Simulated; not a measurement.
## Single-point calculation, with input and output: HfTe2

System: HfTe2 (slab, 6 atoms in the cell).
Method: DFT PBE+D3(BJ), scalar-relativistic, plane waves, PAW, PAW set soft_1, no spin polarisation.

Figures and captions count atoms from 1; the log counts them from 0 in places.

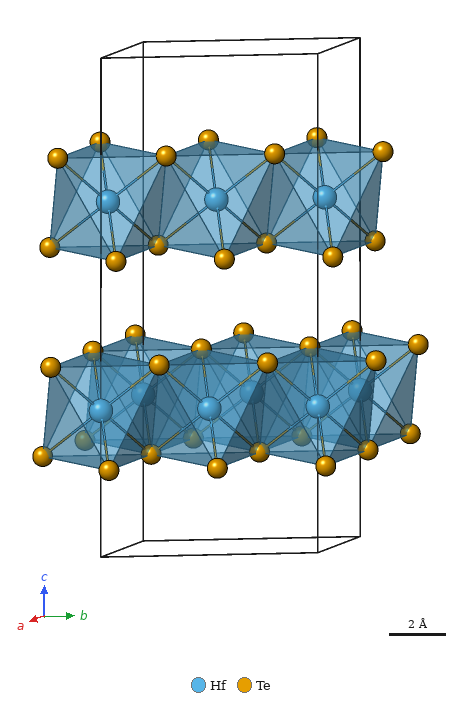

**Figure 1.** The structure (polyhedral view of the 1 × 2 repeat of the cell, with the vacuum cut short, seen slightly off an axis; polyhedra are completed across the faces of the cell). An atom can appear more than once, as a periodic image.

### Input
```yaml
crystal:
  lattice:
    - [3.9048262882, 0.0, 0.0]
    - [-1.9524131441, 3.381678763, 0.0]
    - [0.0, 0.0, 24.6799815407]
  atoms:
    - { symbol: Hf, position: [0.0, 0.0, 0.2550648336] }
    - { symbol: Te, position: [0.3333333333, 0.6666666667, 0.3277956573] }
    - { symbol: Te, position: [0.6666666667, 0.3333333333, 0.18233401] }
    - { symbol: Hf, position: [-0.1666666667, 1.0, 0.5577389162] }
    - { symbol: Te, position: [0.1666666667, 1.6666666667, 0.6304697398] }
    - { symbol: Te, position: [0.5, 1.3333333333, 0.4850080925] }
basis:
  ecutwfc: 420
kpoints:
  mp_grid: { grid: [9, 9, 1] }
hamiltonian:
  xc: pbe
  pseudopotentials: { kind: paw, paw: { folder: soft_1 } }
  dispersion: d3bj
scf:
  occupations: { method: gaussian, width: 0.1 }
output:
  forces: true
  eigenvalues: true
efield:
  axis: 3
  dipole_correction: true
  ramp_width: 0.04
```

Command:
```bash
dft run input.yaml --threads 1 --pin off --max-ram 3072MiB --backend cpu --events-out ev --progress --plain --runs-dir out
```

### Log
```
Engine: dft, aarch64-unknown-linux-gnu
Pseudopotentials: kind: paw
Pseudopotential: Hf, paw, valence charge 26, recommended cutoff 420 eV (normal), [file]
Pseudopotential: Te, paw, valence charge 16, recommended cutoff 420 eV (normal), [file]
Functional definition: PBE
  parameter kappa = 0.804
  parameter beta = 0.06672455060314922
  exchange = pbe_x(kappa = kappa, mu = beta*pi^2/3)
  correlation = pbe_c(beta = beta)
Crystal: 6 atoms, lattice volume = 325.896 Å³
Basis set: ecut = 420 eV, 6479 PW (Γ), exchange–correlation on 54×54×360 points (8 copies of the dense FFT grid, shifted against one another)
Bands: 70, of which v1, the nominal top of the filled ones, is band 58 counted from 1 (57 counted from 0)
Symmetry: 1 space group operations
k-points: 41 of 81 (time reversal used)
Non-local potential: Hf, projectors of the file, l = 0: 3, l = 1: 2, l = 2: 2, l = 3: 3
Non-local potential: Te, projectors of the file, l = 0: 2, l = 1: 2, l = 2: 2, l = 3: 1
PAW form: soft (Blöchl's): semilocal exchange-correlation on the pseudo side does not see the compensation charge
PAW one-centre angular grid: Hf, 590 points (default); XC on 64 Gauss nodes
PAW one-centre angular grid: Te, 590 points (default); XC on 64 Gauss nodes
Initial density: superposition of atomic densities (neutral atoms: chi_scale 0, normalization atom)
Initial wavefunctions: pseudopotential atomic-orbital guess
Functional: x = pbe(κ = 0.804, μ = 0.2195149727645171), c = pbe(β = 0.06672455060314922)
iter 1 solved again at ethr=1.83e-3 eV; its pass at ethr=3.10e-3 eV (dr2=2.12e0 eV) is discarded
SCF iter   1: F=—  HF=-59372.102887 eV  |F-HF|=—  |Δ(HF+E_count)|=         —  Δρ=2.14e-2  dr2=2.11e0  ethr=1.83e-3  p=-0.000 e·Å  D=-8.70e-7 V/Å  ΔV_dip=0.00 eV  dr2_dipole=2.29e-10  V_vac-E_F(+/−)=5.56/5.56 eV  ⟨swp⟩=1.1  Hψ=14771  notcnv=0
efield: sawtooth ramp at fractional position 0.8864 (placed from the atoms, in the widest stretch of the axis that holds none; the zero of the levels goes with the place), width 0.0400; the density the first Hamiltonian is built on has a dipole p = -0.000 e·Å; the dipole correction subtracts the counter field D = -8.70e-7 V/Å, which shifts the + side's vacuum level by +0.00 eV against the − side's; the planar-averaged density in the ramp window peaks in size at 7.4e-6 e/Å³
preconditioner: auto → LDOS  [metal: Δε(μ)=0.007 eV  Ē_g=11.153 eV  σ=0.100 eV  W_gap=0.04  n_scr=84 (ndim 8)  ℏωp=15.9 eV  f_vac=0.430  D(μ)=1.29/eV (n_scr^D=6)  β→1.0]
SCF iter   2: F=—  HF=-59372.086289 eV  |F-HF|=—  |Δ(HF+E_count)|=   1.66e-2  Δρ=1.53e-2  dr2=1.28e0  ethr=1.82e-3  p=-0.000 e·Å  D=-1.22e-4 V/Å  ΔV_dip=0.00 eV  dr2_dipole=7.39e-6  V_vac-E_F(+/−)=4.13/4.13 eV  ⟨swp⟩=3.9  Hψ=8236  notcnv=0  defer=116
SCF iter   3: F=—  HF=-59371.657298 eV  |F-HF|=—  |Δ(HF+E_count)|=   4.29e-1  Δρ=4.60e-3  dr2=9.05e-2  ethr=1.10e-3  p=0.000 e·Å  D=9.01e-5 V/Å  ΔV_dip=-0.00 eV  dr2_dipole=1.43e-8  V_vac-E_F(+/−)=4.84/4.84 eV  ⟨swp⟩=3.4  Hψ=5873  notcnv=0  defer=155
SCF iter   4: F=—  HF=-59371.618106 eV  |F-HF|=—  |Δ(HF+E_count)|=   3.92e-2  Δρ=1.60e-3  dr2=1.15e-2  ethr=7.80e-5  p=-0.000 e·Å  D=-2.06e-6 V/Å  ΔV_dip=0.00 eV  dr2_dipole=4.10e-10  V_vac-E_F(+/−)=4.80/4.80 eV  ⟨swp⟩=2.0  Hψ=5517  notcnv=0  defer=234
SCF iter   5: F=—  HF=-59371.615115 eV  |F-HF|=—  |Δ(HF+E_count)|=   2.99e-3  Δρ=4.39e-4  dr2=6.49e-4  ethr=9.92e-6  p=0.000 e·Å  D=1.23e-6 V/Å  ΔV_dip=-0.00 eV  dr2_dipole=1.44e-9  V_vac-E_F(+/−)=4.74/4.74 eV  ⟨swp⟩=2.0  Hψ=4670  notcnv=0  defer=234
SCF iter   6: F=—  HF=-59371.615349 eV  |F-HF|=—  |Δ(HF+E_count)|=   2.34e-4  Δρ=1.30e-4  dr2=3.42e-5  ethr=5.60e-7  p=0.000 e·Å  D=3.97e-7 V/Å  ΔV_dip=-0.00 eV  dr2_dipole=1.44e-10  V_vac-E_F(+/−)=4.75/4.75 eV  ⟨swp⟩=2.1  Hψ=3537  notcnv=0  defer=234
SCF iter   7: F=—  HF=-59371.615421 eV  |F-HF|=—  |Δ(HF+E_count)|=   7.23e-5  Δρ=3.90e-5  dr2=2.85e-6  ethr=2.95e-8  p=-0.000 e·Å  D=-5.41e-7 V/Å  ΔV_dip=0.00 eV  dr2_dipole=4.75e-12  V_vac-E_F(+/−)=4.74/4.74 eV  ⟨swp⟩=2.0  Hψ=4818  notcnv=0  defer=234
SCF iter   8: F=—  HF=-59371.615426 eV  |F-HF|=—  |Δ(HF+E_count)|=   5.05e-6  Δρ=5.68e-6  dr2=1.38e-7  ethr=2.46e-9  p=-0.000 e·Å  D=-5.85e-7 V/Å  ΔV_dip=0.00 eV  dr2_dipole=5.87e-10  V_vac-E_F(+/−)=4.74/4.74 eV  ⟨swp⟩=2.0  Hψ=3964  notcnv=0  defer=234
SCF iter   9: F=-59371.615427 eV  HF=-59371.615427 eV  |F-HF|=1.31e-8  |Δ(HF+E_count)|=   7.50e-8  Δρ=1.82e-6  dr2=1.21e-8  ethr=8.62e-11  p=-0.000 e·Å  D=-9.15e-8 V/Å  ΔV_dip=0.00 eV  dr2_dipole=5.39e-10  V_vac-E_F(+/−)=4.74/4.74 eV  ⟨swp⟩=13.6  Hψ=15865  notcnv=0
SCF 1 converged in 9 iterations: F = -59371.615427 eV  dr2 = 1.21e-8
  greatest PAW one-centre occupation: 0.998 electrons in one spin orbital (limit 2), on the Hf atom at site 3 (counted from 0), in its partial waves of l = 0
```

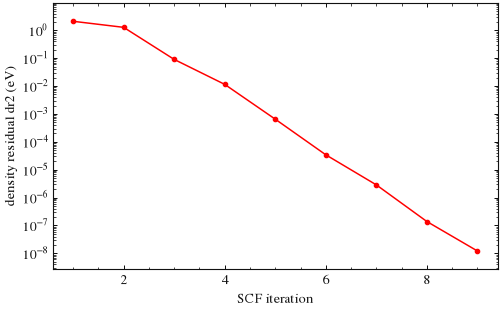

**Figure 2.** Convergence of the self-consistent field: density residual dr2 against the SCF iteration. The residual falls at every step.

```
SCF converged after 9 iterations
Free energy (F): -59371.615427 eV
Harris-Foulkes:  -59371.615427 eV  (|F-HF|=1.31e-8)
Internal energy: -59371.601390 eV  (E = F + TS)
E sigma→0 (E₀):  -59371.608408 eV
Entropy (-TS):   -0.014036 eV (-2.339 meV/atom)
Fermi energy:    3.874251 eV
Dipole field:    D = 0.000024 V/Å  (p = 0.000044 e·Å, saw-weighted, corrected)
Work function:   Φ+ = 4.7442 eV   Φ− = 4.7448 eV
Levels:          The Fermi level and band energies are counted from a zero that moves with the ramp; work functions are not
--- Per-component energies (eV) ---
  E_band       = -2136.830630
  E_kinetic    = 1500.062561
  E_local      = -99034.179617  (includes V_loc(G=0)·N_el)
  E_nonlocal   = 386.268328
  E_hartree    = 48816.615908
  E_xc         = -1019.700901
  E_vxc        = -913.283044  (∫ρ·V_xc dr)
  E_paw        = -34083.989217  (= ΣΔE_a)
  E_vpaw       = -1708.941919  (= ΣTr[D̂ρ^β])
  E_aug_tail   = 0.000523  (compensation charges beyond the density's cutoff)
  E_efield     = 0.000000  (sawtooth field / dipole correction)
  E_vefield    = 0.000000  (∫n·V_field dr)
  E_ewald      = 24065.414062
  E_disp       = -2.093036  (pairwise vdW)
  E_smearing   = -0.014036  (= −TS)
  E_closure    = 0.000000  (closes the sum)
  Σ components = -59371.615427   (vs F -59371.615427, Δ=0.00e0)
--- Forces (eV/Å), atoms counted from 1 ---
  atom   1  Hf    -0.00390155     0.00003081     0.05741716
  atom   2  Te    -0.01131565     0.00489350     0.07954699
  atom   3  Te    -0.00052572     0.00120969     0.01943323
  atom   4  Hf     0.00390146    -0.00003030    -0.05741763
  atom   5  Te     0.00052587    -0.00120980    -0.01941442
  atom   6  Te     0.01131553    -0.00489339    -0.07956344
  max |Σ_I F_I| component: 1.90e-6 eV/Å
--- Band table (eV; the first three rows and the last of 41) ---
  k-point 0: bands = ["-58.9467", "-58.9466", "-32.4730", "-32.4729", "-32.4721", "-32.4720", "-32.4531", "-32.4530", "-32.4524", "-32.4522", "-32.4481", "-32.4481", "-32.4480", "-32.4480", "-32.4431", "-32.4426", "-32.4263", "-32.4263", "-32.4261", "-32.4261", "-32.4147", "-32.4147", "-27.5324", "-27.5324", "-27.5265", "-27.5264", "-27.5252", "-27.5251", "-8.9147", "-8.9144", "-8.8898", "-8.8895", "-8.8895", "-8.8893", "-8.8747", "-8.8745", "-8.8745", "-8.8743", "-8.8700", "-8.8698", "-8.8697", "-8.8696", "-8.1625", "-8.1054", "-7.1823", "-7.0914", "-0.8889", "-0.5333", "1.9747", "1.9827", "1.9854", "1.9909", "2.0220", "2.7657", "4.3705", "4.3959", "4.4059", "4.4284", "4.7475", "4.9073", "4.9091", "4.9099", "4.9106", "5.0468", "7.7873", "8.0487", "8.0761", "8.1056", "8.1099", "8.1631"]
  k-point 1: bands = ["-58.9465", "-58.9464", "-32.4727", "-32.4726", "-32.4719", "-32.4718", "-32.4532", "-32.4532", "-32.4524", "-32.4523", "-32.4482", "-32.4482", "-32.4474", "-32.4474", "-32.4427", "-32.4423", "-32.4264", "-32.4264", "-32.4262", "-32.4262", "-32.4143", "-32.4143", "-27.5360", "-27.5359", "-27.5295", "-27.5294", "-27.5277", "-27.5277", "-8.9129", "-8.9127", "-8.8908", "-8.8906", "-8.8881", "-8.8878", "-8.8759", "-8.8757", "-8.8743", "-8.8741", "-8.8724", "-8.8722", "-8.8697", "-8.8695", "-8.0274", "-7.9705", "-7.1302", "-7.0439", "-0.7295", "-0.3823", "1.3162", "1.5064", "2.0149", "2.0215", "2.5112", "2.9800", "3.1681", "3.2011", "3.8099", "3.8278", "4.7108", "4.8327", "5.3641", "5.4785", "5.4843", "5.6320", "7.4189", "7.4602", "7.9601", "8.0137", "8.1718", "8.4151"]
  k-point 2: bands = ["-58.9459", "-58.9459", "-32.4725", "-32.4725", "-32.4707", "-32.4706", "-32.4537", "-32.4537", "-32.4523", "-32.4522", "-32.4484", "-32.4484", "-32.4459", "-32.4459", "-32.4418", "-32.4414", "-32.4270", "-32.4270", "-32.4262", "-32.4262", "-32.4134", "-32.4134", "-27.5609", "-27.5608", "-27.5331", "-27.5330", "-27.5221", "-27.5221", "-8.9090", "-8.9088", "-8.8939", "-8.8938", "-8.8850", "-8.8848", "-8.8785", "-8.8782", "-8.8753", "-8.8751", "-8.8738", "-8.8736", "-8.8690", "-8.8688", "-7.6575", "-7.6021", "-6.9884", "-6.9155", "-0.3121", "-0.0162", "0.6721", "0.8429", "1.5364", "1.6224", "2.0384", "2.0501", "2.6054", "2.9850", "3.2390", "3.2611", "4.3609", "4.4480", "5.7369", "5.9938", "6.0085", "6.0658", "7.1011", "7.4140", "7.9128", "7.9744", "8.7692", "8.9552"]
  k-point 40: bands = ["-58.9450", "-58.9449", "-32.4726", "-32.4726", "-32.4689", "-32.4688", "-32.4545", "-32.4544", "-32.4521", "-32.4519", "-32.4479", "-32.4479", "-32.4439", "-32.4439", "-32.4403", "-32.4399", "-32.4277", "-32.4277", "-32.4261", "-32.4261", "-32.4119", "-32.4119", "-27.5982", "-27.5981", "-27.5471", "-27.5470", "-27.5096", "-27.5095", "-8.9034", "-8.9033", "-8.8993", "-8.8991", "-8.8867", "-8.8865", "-8.8778", "-8.8776", "-8.8742", "-8.8740", "-8.8728", "-8.8726", "-8.8675", "-8.8673", "-6.9160", "-6.8625", "-6.6738", "-6.6239", "-0.6593", "-0.6250", "0.1760", "0.2996", "0.9803", "1.2499", "1.5572", "1.6428", "2.1167", "2.1637", "2.1982", "2.3663", "4.4820", "4.6135", "6.0224", "6.1767", "6.6262", "6.6312", "7.2713", "7.5005", "8.0024", "8.3657", "8.4277", "8.9556"]
```

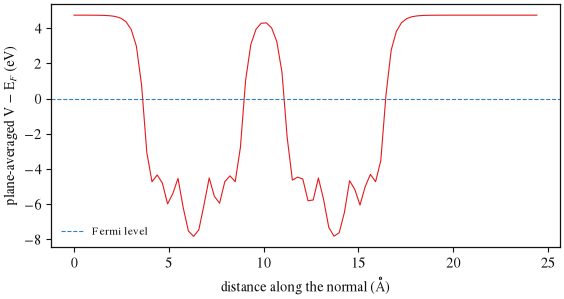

**Figure 3.** Plane average of the electrostatic potential energy of an electron across the cell, from the Fermi level. The vacuum level lies 4.74 eV above the Fermi level.

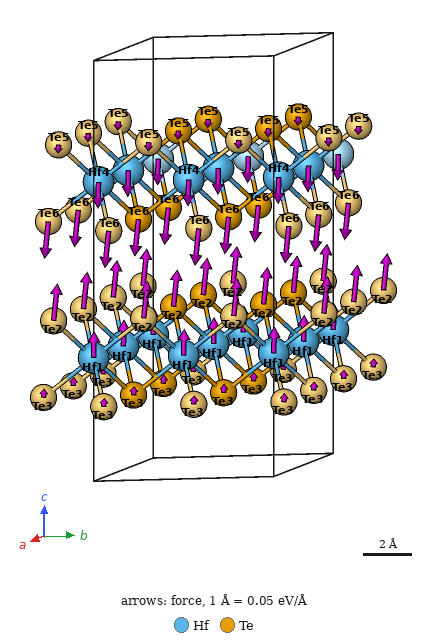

**Figure 4.** Forces on the atoms as pink arrows (ball-and-stick view of the 2 × 2 repeat of the cell, with the vacuum cut short, seen slightly off an axis; neighbours outside the cell are drawn fainter; atoms are numbered from 1 in the order of the input). The largest act on Te2, Te6 (0.08 eV/Å); Hf1, Hf4 (0.06 eV/Å). The geometry is not a stationary point of this energy.

### Summary

```tsv
quantity	value
outcome	converged
electrons treated	116
free energy	−59371.6154 eV
work function, top face	4.74 eV
work function, bottom face	4.74 eV
Fermi energy	3.874 eV
gap on the k-point mesh	none (metallic)
work function (upper face)	4.74 eV
largest force (length of the vector)	0.081 eV/Å
hardware	1 thread of Arm Neoverse V2, 24 GiB of memory available, shared host
wall time	90 s
peak memory	0.89 GiB
```

Spin–orbit coupling is left out, which matters for Hf.
